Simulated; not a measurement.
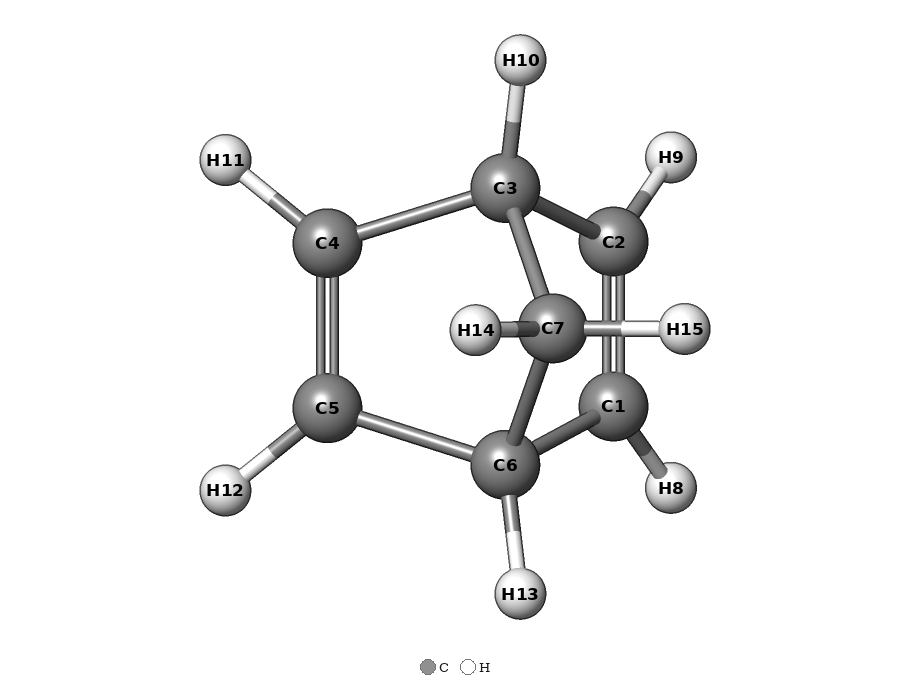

Sticks follow a distance rule. Harmonic vibrations computed with RKS PBE0-D4/def2-TZVP at a stationary point of the same level.

> How many imaginary frequencies does it have?

A minimum: no imaginary frequency, and the lowest mode lies at 428 cm⁻¹.

> List the wavenumbers.

39 modes: 428, 457, 506, 553, 681, 726, 756, 790, 823, 902, 909, 923, 927, 940, 947, 962, 980, 1035, 1083, 1132, 1135, 1183, 1237, 1266, 1267, 1276, 1303, 1347, 1485, 1630, 1673, 3072, 3134, 3139, 3142, 3222, 3224, 3248, 3250 cm⁻¹.

Timing: the PBE0-D4/def2-TZVP vibrational analysis behind this needed 95 s of wall time on one NVIDIA H100 GPU, with 2 threads of AMD EPYC 7R13. Shared host and GPU; development build.
